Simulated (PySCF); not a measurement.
**Atomic calculation for Rn²⁺**

System: Rn²⁺, configuration 1s2 2s2 2p6 3s2 3p6 3d10 4s2 4p6 4d10 4f14 5s2 5p6 5d10 6s2 6p4, multiplicity 3.
Method: unrestricted PW91, x2c-QZVPPall, spin-free X2C-1e, Gaussian nucleus (PySCF).

Input file:
```python
from pyscf import gto, scf, dft, mp, cc
import basis_set_exchange as bse
mol = gto.M(atom="Rn 0 0 0", charge=2, spin=2, symmetry="D2h",
            basis=gto.basis.parse(bse.get_basis("x2c-QZVPPall", elements=["Rn"], fmt="nwchem")),
            nucmod="G")
mf = dft.UKS(mol, xc="PW91,PW91").sfx2c1e()
mf.irrep_nelec = {'Ag': (12, 12), 'B1g': (3, 3), 'B2g': (3, 3), 'B3g': (3, 3), 'Au': (1, 1), 'B1u': (7, 6), 'B2u': (7, 7), 'B3u': (7, 6)}
mf.kernel()
```

The script is an equivalent of what the driver set up; the driver started from orbitals of its own, so the log can be shorter than this script's would be, and it computed the properties (radii, ⟨L²⟩, response) afterwards. It held the occupations shell by shell, which the script's counts by irreducible representation don't always enforce.

The program's output (extracts):
```
damping factor = 0
level_shift factor = 0
DIIS = <class 'pyscf.scf.diis.CDIIS'>
diis_start_cycle = 1
diis_space = 10
diis_damp = 0
SCF conv_tol = 1e-09
SCF conv_tol_grad = None
number electrons alpha = 43  beta = 41
XC functionals = PW91,PW91
    J. P. Perdew. In P. Ziesche and H. Eschrig, editors, Proceedings of the 75. WE-Heraeus-Seminar and 21st Annual International Symposium on Electronic Structure of Solids, 11. Berlin, 1991. Akademie Verlag.
    J. P. Perdew, J. A. Chevary, S. H. Vosko, K. A. Jackson, M. R. Pederson, D. J. Singh, and C. Fiolhais.,  Phys. Rev. B 46, 6671 (1992)
    J. P. Perdew, J. A. Chevary, S. H. Vosko, K. A. Jackson, M. R. Pederson, D. J. Singh, and C. Fiolhais.,  Phys. Rev. B 48, 4978 (1993)
    J. P. Perdew. In P. Ziesche and H. Eschrig, editors, Proceedings of the 75. WE-Heraeus-Seminar and 21st Annual International Symposium on Electronic Structure of Solids, 11. Berlin, 1991. Akademie Verlag.
    J. P. Perdew, J. A. Chevary, S. H. Vosko, K. A. Jackson, M. R. Pederson, D. J. Singh, and C. Fiolhais.,  Phys. Rev. B 46, 6671 (1992)
    J. P. Perdew, J. A. Chevary, S. H. Vosko, K. A. Jackson, M. R. Pederson, D. J. Singh, and C. Fiolhais.,  Phys. Rev. B 48, 4978 (1993)
cycle= 1 E= -23563.9575925828  delta_E= -0.0574  |g|= 0.11  |ddm|= 0.772
cycle= 2 E= -23563.9579610025  delta_E= -0.000368  |g|= 0.0823  |ddm|= 0.138
cycle= 3 E= -23563.9581438351  delta_E= -0.000183  |g|= 0.00839  |ddm|= 0.0579
cycle= 4 E= -23563.9581488739  delta_E= -5.04e-06  |g|= 0.00307  |ddm|= 0.0125
cycle= 5 E= -23563.9581499518  delta_E= -1.08e-06  |g|= 0.000186  |ddm|= 0.00411
cycle= 6 E= -23563.9581499561  delta_E= -4.27e-09  |g|= 1.28e-05  |ddm|= 0.000219
cycle= 7 E= -23563.9581499562  delta_E= -8e-11  |g|= 2.05e-06  |ddm|= 1.72e-05
converged SCF energy = -23563.9581499562  <S^2> = 2.0024217  2S+1 = 3.001614
```

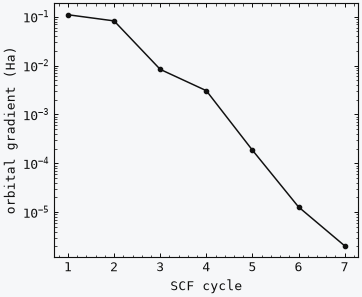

*Convergence: orbital gradient against the SCF cycle.*

The residual falls at every step. It goes from 0.11 to 2.0×10⁻⁶ in 7 steps.

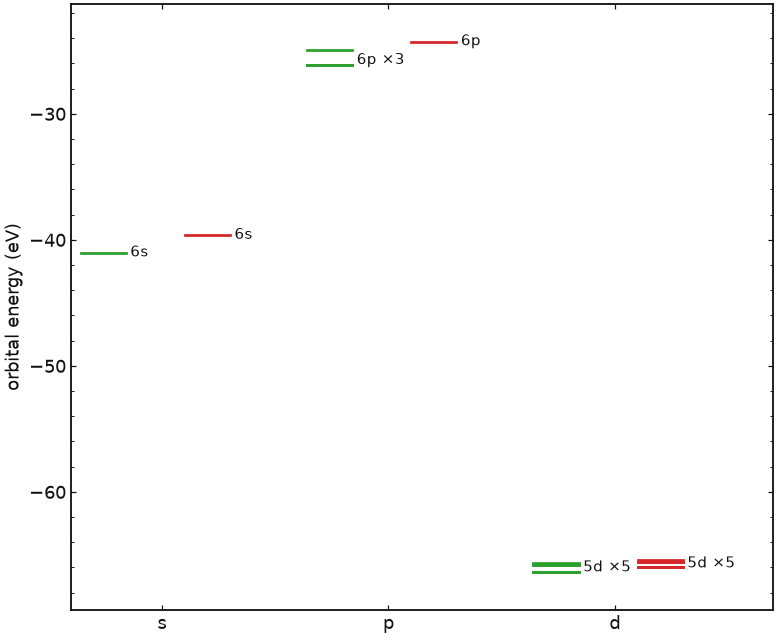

*Orbital energies of the mean field, from the top down to −66.4 eV, by angular momentum, α spin at the left of each column and β at the right; ×n counts the orbitals under one label.*

The highest filled orbital is 6p β at −24.3 eV, the lowest empty one p β at −24.2 eV.

Results in brief:

- outcome: converged
- total energy: −23563.9581 hartree
- ⟨S²⟩: 2.002
- ⟨L²⟩: 2.02
- SCF iterations: 7
- hardware: 1 CPU thread, shared host
- CPU time: 6.3 s (integrals apart)
